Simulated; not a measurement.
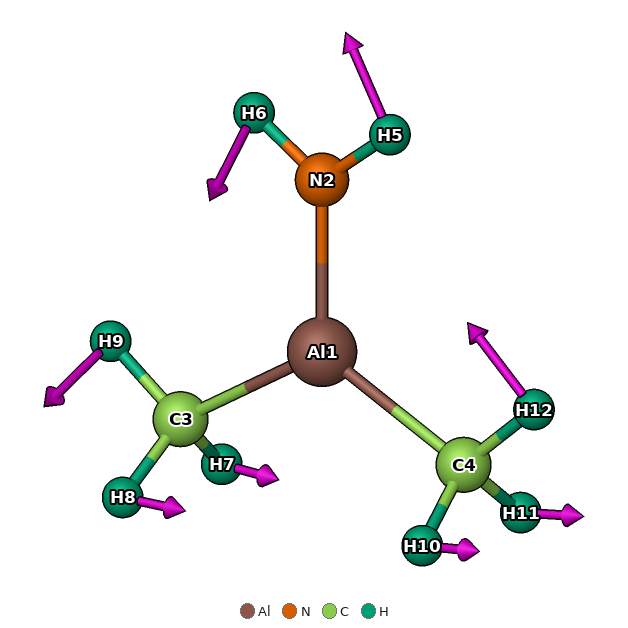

The arrows show one normal mode. Harmonic vibrations computed with RKS PBE0-D4/def2-TZVP at a stationary point of the same level.

What kind of motion is it?

Answer. Mostly angle bending.

Estimate its harmonic wavenumber.

Answer. 571 cm⁻¹; it is mode 9 of 30 counted from the lowest.

A run of the PBE0-D4/def2-TZVP vibrational analysis behind this (12 atoms in its input) took 86 s of wall time on 4 threads of Arm Neoverse V2. The host was shared, and the program was a development build.
